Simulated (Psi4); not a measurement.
## CH4BS: single-point calculation

- system: CH4BS, multiplicity 2, SMILES C[B]S
- method: MP2/def2-SVP, UHF (Psi4 1.11)

The geometry comes from this level: PBE0-D4/def2-TZVP.

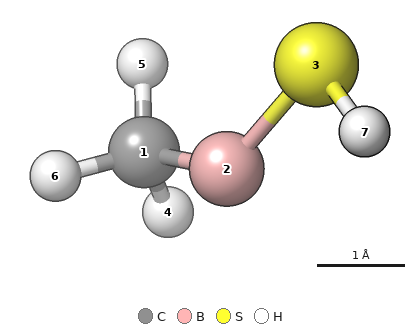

Fig. 1: The input geometry (ball-and-stick view, seen at a tilt; atoms are numbered from 1 in the order of the input). Bond lengths as drawn: B–C 1.55 Å, B–S 1.76 Å, C–H 1.10 Å and H–S 1.35 Å.

### The input (run.py)
```python
import numpy as np
from ase.calculators.psi4 import Psi4
from ase import Atoms

atoms = Atoms(['C', 'B', 'S', 'H', 'H', 'H', 'H'], positions=[
    [-0.877200, 0.454500, -0.160300],
    [0.209500, -0.571500, 0.240900],
    [1.952900, -0.430400, 0.053400],
    [-1.579800, -0.007400, -0.862100],
    [-0.492900, 1.374600, -0.613900],
    [-1.471500, 0.726300, 0.718400],
    [2.320300, -1.614000, 0.577800],
])
calc = Psi4(atoms=atoms, method='mp2', basis='def2-SVP', memory='1600MB', num_threads=1, charge=0, multiplicity=2, label='ch4bs', reference='uhf')
calc.psi4.set_options({'puream': True, 'e_convergence': 1e-09, 'd_convergence': 1e-08, 'scf_type': 'pk', 'num_frozen_docc': 7, 'mp2_type': 'conv', 'maxiter': 200})
atoms.calc = calc

print(f'energy: {atoms.get_potential_energy():.6f} eV')
```

Run on 1 thread of Intel Xeon (Sapphire Rapids), 64 GiB of memory available, shared host.

Run as:
```bash
python run.py
```

### Log
```
=> Loading Basis Set <=

    Name: DEF2-SVP
    Role: ORBITAL
    Keyword: BASIS

         ---------------------------------------------------------
                                   SCF
                              UHF Reference
                        1 Threads,   1525 MiB Core
         ---------------------------------------------------------

  ==> Geometry <==

    Molecular point group: c1
    Full point group: C1

    Geometry (in Angstrom), charge = 0, multiplicity = 2:

       Center              X                  Y                   Z               Mass
    ------------   -----------------  -----------------  -----------------  -----------------
         C           -1.775055057732     0.693691748991    -0.198506084669    12.000000000000
         B           -0.688355057732    -0.332308251009     0.202693915331    11.009305360000
         S            1.055044942268    -0.191208251009     0.015193915331    31.972071174400
         H           -2.477655057732     0.231791748991    -0.900306084669     1.007825032230
         H           -1.390755057732     1.613791748991    -0.652106084669     1.007825032230
         H           -2.369355057732     0.965491748991     0.680193915331     1.007825032230
         H            1.422444942268    -1.374808251009     0.539593915331     1.007825032230

  Running in c1 symmetry.

  Rotational constants: A =      1.94656  B =      0.16218  C =      0.15391 [cm^-1]
  Rotational constants: A =  58356.47312  B =   4862.02682  C =   4613.96691 [MHz]
  Nuclear repulsion =   80.534979943833477

  Charge       = 0
  Multiplicity = 2
  Electrons    = 31
  Nalpha       = 16
  Nbeta        = 15

  ==> Algorithm <==

  SCF Algorithm Type is PK.
  DIIS enabled.
  MOM disabled.
  Fractional occupation disabled.
  Guess Type is SAD.
  Energy threshold   = 1.00e-09
  Density threshold  = 1.00e-08
  Integral threshold = 1.00e-12

  ==> Primary Basis <==

  Basis Set: DEF2-SVP
    Blend: DEF2-SVP
    Number of shells: 32
    Number of basis functions: 66
    Number of Cartesian functions: 69
    Spherical Harmonics?: true
    Max angular momentum: 2

  ==> Integral Setup <==

  Using in-core PK algorithm.
   Calculation information:
      Number of atoms:                   7
      Number of AO shells:              32
      Number of primitives:             62
      Number of atomic orbitals:        69
      Number of basis functions:        66

      Integral cutoff                 1.00e-12
      Number of threads:                 1

  Performing in-core PK
  Using 4890732 doubles for integral storage.
  We computed 131180 shell quartets total.
  Whereas there are 139656 unique shell quartets.

  ==> DiskJK: Disk-Based J/K Matrices <==

    J tasked:                  Yes
    K tasked:                  Yes
    wK tasked:                  No
    Memory [MiB]:             1144
    Schwarz Cutoff:          1E-12

  Minimum eigenvalue in the overlap matrix is 8.2257169163E-03.
  Reciprocal condition number of the overlap matrix is 1.5261732425E-03.
    Using symmetric orthogonalization.

  ==> Pre-Iterations <==

  SCF Guess: Superposition of Atomic Densities via on-the-fly atomic UHF (no occupation information).

   -------------------------
    Irrep   Nso     Nmo
   -------------------------
     A         66      66
   -------------------------
    Total      66      66
   -------------------------

  ==> Iterations <==

                        Total Energy        Delta E     RMS |[F,P]|

   @UHF iter SAD:  -461.61637249137164   -4.61616e+02   0.00000e+00
   @UHF iter   1:  -462.12271403423216   -5.06342e-01   5.36557e-03 ADIIS/DIIS
   @UHF iter   2:  -462.20147737486741   -7.87633e-02   2.18977e-03 ADIIS/DIIS
   @UHF iter   3:  -462.21452909613924   -1.30517e-02   5.30358e-04 ADIIS/DIIS
   @UHF iter   4:  -462.21639879791019   -1.86970e-03   1.30051e-04 ADIIS/DIIS
   @UHF iter   5:  -462.21650747519277   -1.08677e-04   5.10633e-05 DIIS
   @UHF iter   6:  -462.21653112866682   -2.36535e-05   2.17275e-05 DIIS
   @UHF iter   7:  -462.21653687833589   -5.74967e-06   9.56944e-06 DIIS
   @UHF iter   8:  -462.21653809418837   -1.21585e-06   4.48884e-06 DIIS
   @UHF iter   9:  -462.21653840955042   -3.15362e-07   1.86351e-06 DIIS
   @UHF iter  10:  -462.21653846195369   -5.24033e-08   5.53220e-07 DIIS
   @UHF iter  11:  -462.21653846572673   -3.77304e-09   1.54597e-07 DIIS
   @UHF iter  12:  -462.21653846597150   -2.44768e-10   5.31269e-08 DIIS
   @UHF iter  13:  -462.21653846600054   -2.90470e-11   1.70658e-08 DIIS
   @UHF iter  14:  -462.21653846600350   -2.95586e-12   7.45535e-09 DIIS
  Energy and wave function converged.

  ==> Post-Iterations <==

   @Spin Contamination Metric:   6.448467811E-03
   @S^2 Expected:                7.500000000E-01
   @S^2 Observed:                7.564484678E-01
   @S   Expected:                5.000000000E-01
   @S   Observed:                5.000000000E-01

    Orbital Energies [Eh]
    ---------------------

    Alpha Occupied:

       1A    -91.925865     2A    -11.215755     3A     -8.962412
       4A     -7.640272     5A     -6.650369     6A     -6.649304
       7A     -6.647277     8A     -0.998099     9A     -0.942666
      10A     -0.642056    11A     -0.582924    12A     -0.558324
      13A     -0.521532    14A     -0.494150    15A     -0.397287
      16A     -0.318602

    Alpha Virtual:

      17A      0.104221    18A      0.156524    19A      0.200704
      20A      0.245665    21A      0.254085    22A      0.305555
      23A      0.337448    24A      0.367164    25A      0.445243
      26A      0.517369    27A      0.525365    28A      0.574328
      29A      0.656102    30A      0.677891    31A      0.765908
      32A      0.799037    33A      0.821474    34A      0.862271
      35A      0.878739    36A      0.901077    37A      0.913563
      38A      0.943025    39A      0.975917    40A      1.004906
      41A      1.022736    42A      1.109479    43A      1.241518
      44A      1.276319    45A      1.294771    46A      1.373665
      47A      1.445541    48A      1.622675    49A      1.708318
      50A      1.756509    51A      1.805759    52A      1.807672
      53A      1.831623    54A      1.946787    55A      2.052706
      56A      2.064196    57A      2.202730    58A      2.303939
      59A      2.397135    60A      2.511732    61A      2.673981
      62A      2.791080    63A      2.802259    64A      3.062280
      65A      3.281719    66A      3.299025

    Beta Occupied:

       1A    -91.926046     2A    -11.215983     3A     -8.962646
       4A     -7.619792     5A     -6.650579     6A     -6.648719
       7A     -6.648339     8A     -0.988663     9A     -0.939116
      10A     -0.617106    11A     -0.556904    12A     -0.556429
      13A     -0.506518    14A     -0.473103    15A     -0.400738

    Beta Virtual:

      16A      0.108502    17A      0.137076    18A      0.160433
      19A      0.205669    20A      0.254285    21A      0.256388
      22A      0.320151    23A      0.356810    24A      0.386938
      25A      0.520681    26A      0.534906    27A      0.561393
      28A      0.586528    29A      0.661080    30A      0.685955
      31A      0.775148    32A      0.810527    33A      0.828850
      34A      0.862393    35A      0.883135    36A      0.906255
      37A      0.914837    38A      0.955953    39A      0.992393
      40A      1.005632    41A      1.039935    42A      1.115698
      43A      1.273887    44A      1.284905    45A      1.320486
      46A      1.382946    47A      1.475077    48A      1.644191
      49A      1.716872    50A      1.778494    51A      1.807865
      52A      1.826816    53A      1.835575    54A      1.958194
      55A      2.054834    56A      2.068681    57A      2.208119
      58A      2.307211    59A      2.403490    60A      2.515928
      61A      2.677182    62A      2.792178    63A      2.805021
      64A      3.063892    65A      3.282238    66A      3.300762

    Final Occupation by Irrep:
              A
    DOCC [    15 ]
    SOCC [     1 ]
    NA   [    16 ]
    NB   [    15 ]

  @UHF Final Energy:  -462.21653846600350

   => Energetics <=

    Nuclear Repulsion Energy =             80.5349799438334770
    One-Electron Energy =                -795.6454617822505497
    Two-Electron Energy =                 252.8939433724135597
    Total Energy =                       -462.2165384660034988

  UHF NO Occupations:
  HONO-2 :   14  A 1.9988058
  HONO-1 :   15  A 1.9987089
  HONO-0 :   16  A 1.0000000
  LUNO+0 :   17  A 0.0012911
  LUNO+1 :   18  A 0.0011942
  LUNO+2 :   19  A 0.0003259
  LUNO+3 :   20  A 0.0002256

Computation Completed

Properties will be evaluated at   0.000000,   0.000000,   0.000000 [a0]

Properties computed using the SCF density matrix

 Multipole Moments:

 ------------------------------------------------------------------------------------
     Multipole            Electronic (a.u.)      Nuclear  (a.u.)        Total (a.u.)
 ------------------------------------------------------------------------------------

 L = 1.  Multiply by 2.5417464519 to convert [e a0] to [Debye]
 Dipole X            :          3.7079571           -3.8299208           -0.1219637
 Dipole Y            :         -1.7435748            1.6583182           -0.0852565
 Dipole Z            :          0.5526775           -0.5047244            0.0479531
 Magnitude           :                                                    0.1563436

 ------------------------------------------------------------------------------------

	total time  =          0 seconds =       0.00 minutes
 MINTS: Wrapper to libmints.

   Calculation information:
      Number of threads:                 1
      Number of atoms:                   7
      Number of AO shells:              32
      Number of SO shells:              32
      Number of primitives:             62
      Number of atomic orbitals:        69
      Number of basis functions:        66

      Number of irreps:                  1
      Integral cutoff                 1.00e-12
      Number of functions per irrep: [  66 ]

 OEINTS: Overlap, kinetic, potential, dipole, and quadrupole integrals
         stored in file 35.

      Computing two-electron integrals...done
      Computed 2236137 non-zero two-electron integrals.
        Stored in file 33.

  Module OCC Options:
  ----------------------------------------------------------------------------
  ACTIVE                        => (empty)
  BASIS_RELATIVISTIC            => (empty)
  BENCH                         => (empty)
  CACHELEVEL                    => (empty)
  CCL_ENERGY                    => (empty)
  CC_MAXITER                    => (empty)
  CC_TYPE                       => (empty)
  CEPA_OS_SCALE                 => (empty)
  CEPA_SOS_SCALE                => (empty)
  CEPA_SS_SCALE                 => (empty)
  CEPA_TYPE                     => (empty)
  CI_TYPE                       => (empty)
  CUBEPROP_BASIS_FUNCTIONS      => (empty)
  CUBEPROP_FILEPATH             => (empty)
  CUBEPROP_ISOCONTOUR_THRESHOLD => (empty)
  CUBEPROP_ORBITALS             => (empty)
  CUBEPROP_TASKS                => (empty)
  CUBIC_BASIS_TOLERANCE         => (empty)
  CUBIC_BLOCK_MAX_POINTS        => (empty)
  CUBIC_GRID_OVERAGE            => (empty)
  CUBIC_GRID_SPACING            => (empty)
  CUTOFF                        => (empty)
  DDX                           => (empty)
  DEBUG                         => (empty)
  DERTYPE                       => (empty)
  DF_BASIS_CC                   => (empty)
  DIE_IF_NOT_CONVERGED          => (empty)
  DIIS_MAX_VECS                 => (empty)
  DIIS_MIN_VECS                 => (empty)
  DKH_ORDER                     => (empty)
  DOCC                          => (empty)
  DO_DIIS                       => (empty)
  DO_LEVEL_SHIFT                => (empty)
  DO_SCS                        => (empty)
  DO_SOS                        => (empty)
  E3_SCALE                      => (empty)
  EA_POLES                      => (empty)
  EKT_EA                        => (empty)
  EKT_IP                        => (empty)
  EP_EA_POLES                   => (empty)
  EP_IP_POLES                   => (empty)
  EP_MAXITER                    => (empty)
  EXTERNAL_POTENTIAL_SYMMETRY   => (empty)
  E_CONVERGENCE                 => 1e-09           !
  FREEZE_CORE                   => (empty)
  FREEZE_CORE_POLICY            => (empty)
  FROZEN_DOCC                   => (empty)
  FROZEN_UOCC                   => (empty)
  INTEGRAL_PACKAGE              => (empty)
  IP_POLES                      => (empty)
  LEVEL_SHIFT                   => (empty)
  LITERAL_CFOUR                 => (empty)
  LS_THC_BASIS_TOLERANCE        => (empty)
  LS_THC_DF                     => (empty)
  LS_THC_PRUNING_SCHEME         => (empty)
  LS_THC_RADIAL_POINTS          => (empty)
  LS_THC_SPHERICAL_POINTS       => (empty)
  LS_THC_S_EPSILON              => (empty)
  LS_THC_WEIGHTS_TOLERANCE      => (empty)
  MAT_NUM_COLUMN_PRINT          => (empty)
  MAX_MOGRAD_CONVERGENCE        => (empty)
  MAX_RADIAL_MOMENT             => (empty)
  MBIS_D_CONVERGENCE            => (empty)
  MBIS_MAXITER                  => (empty)
  MBIS_PRUNING_SCHEME           => (empty)
  MBIS_RADIAL_POINTS            => (empty)
  MBIS_SPHERICAL_POINTS         => (empty)
  MOGRAD_DAMPING                => (empty)
  MOLDEN_WITH_VIRTUAL           => (empty)
  MO_MAXITER                    => (empty)
  MO_READ                       => (empty)
  MO_STEP_MAX                   => (empty)
  MO_WRITE                      => (empty)
  MP2_OS_SCALE                  => (empty)
  MP2_SOS_SCALE                 => (empty)
  MP2_SOS_SCALE2                => (empty)
  MP2_SS_SCALE                  => (empty)
  MP2_TYPE                      => CONV            !
  MP_TYPE                       => (empty)
  NAT_ORBS                      => (empty)
  NUM_FROZEN_DOCC               => 7               !
  NUM_FROZEN_UOCC               => (empty)
  NUM_GPUS                      => (empty)
  OCC_ORBS_PRINT                => (empty)
  OEPROP                        => (empty)
  OPT_METHOD                    => (empty)
  ORBITAL_OPTIMIZER_PACKAGE     => (empty)
  ORB_OPT                       => FALSE           !
  ORB_RESP_SOLVER               => (empty)
  ORTH_TYPE                     => (empty)
  OS_SCALE                      => (empty)
  PARENT_SYMMETRY               => (empty)
  PCG_BETA_TYPE                 => (empty)
  PCG_CONVERGENCE               => (empty)
  PCG_MAXITER                   => (empty)
  PCM                           => (empty)
  PE                            => (empty)
  PRINT                         => (empty)
  PRINT_NOONS                   => (empty)
  PROPERTIES                    => (empty)
  PROPERTIES_ORIGIN             => (empty)
  PUREAM                        => TRUE            !
  QC_MODULE                     => (empty)
  RAS1                          => (empty)
  RAS2                          => (empty)
  RAS3                          => (empty)
  RAS4                          => (empty)
  RELATIVISTIC                  => (empty)
  RELAXED                       => (empty)
  REMP_A                        => (empty)
  RESTRICTED_DOCC               => (empty)
  RESTRICTED_UOCC               => (empty)
  RMS_MOGRAD_CONVERGENCE        => (empty)
  R_CONVERGENCE                 => (empty)
  SCF_TYPE                      => PK              !
  SCREENING                     => (empty)
  SCS_TYPE                      => (empty)
  SOCC                          => (empty)
  SOS_TYPE                      => (empty)
  SPIN_SCALE_TYPE               => NONE            !
  SS_SCALE                      => (empty)
  SYMMETRIZE                    => (empty)
  TPDM_ABCD_TYPE                => (empty)
  WFN                           => (empty)
  WFN_TYPE                      => OMP2            !
  WRITER_FILE_LABEL             => (empty)
  ZORA_BASIS_TOLERANCE          => (empty)
  ZORA_NR_DEBUG                 => (empty)
  ZORA_PRUNING_SCHEME           => (empty)
  ZORA_RADIAL_POINTS            => (empty)
  ZORA_SPHERICAL_POINTS         => (empty)

 ==============================================================================
 ==============================================================================
 ==============================================================================

                             MP2

 ==============================================================================
 ==============================================================================
 ==============================================================================

	MO spaces per irreps...

	IRREP   FC   AOCC  BOCC  AVIR    BVIR  FV
	==========================================
	   A     7     9     8    50     51     0
	==========================================

	Computing MP2 energy using SCF MOs (Canonical MP2)...
	==============================================================================
	Nuclear Repulsion Energy (a.u.)    :    80.53497994383348
	SCF Energy (a.u.)                  :  -462.21653846600350
	REF Energy (a.u.)                  :  -462.21653846600350
	Alpha-Alpha Contribution (a.u.)    :    -0.04231527581074
	Alpha-Beta Contribution (a.u.)     :    -0.26102755005679
	Beta-Beta Contribution (a.u.)      :    -0.03624229094843
	Scaled_SS Correlation Energy (a.u.):    -0.02618585558639
	Scaled_OS Correlation Energy (a.u.):    -0.31323306006815
	SCS-MP2 Total Energy (a.u.)        :  -462.55595738165806
	SOS-MP2 Total Energy (a.u.)        :  -462.52977152607167
	SCSN-MP2 Total Energy (a.u.)       :  -462.35479978349963
	SCS-MP2-VDW Total Energy (a.u.)    :  -462.58993251345578
	SOS-PI-MP2 Total Energy (a.u.)     :  -462.58197703608300
	MP2 Correlation Energy (a.u.)      :    -0.33958511681596
	MP2 Total Energy (a.u.)            :  -462.55612358281945
	==============================================================================

	total time  =          1 seconds =       0.02 minutes
```

### Standard output
```
energy: -12586.793237 eV
```

### Results in brief

```json
{"quantity": "outcome", "value": "converged"}
{"quantity": "total energy", "value": "−462.556124 hartree"}
{"quantity": "SCF energy", "value": "−462.216538 hartree"}
{"quantity": "MP2 energy", "value": "−462.556124 hartree"}
{"quantity": "correlation energy", "value": "−0.339585 hartree"}
{"quantity": "basis functions", "value": "66"}
{"quantity": "⟨S²⟩", "value": "0.756"}
{"quantity": "wall time", "value": "2.7 s"}
{"quantity": "peak memory", "value": "0.28 GiB"}
```
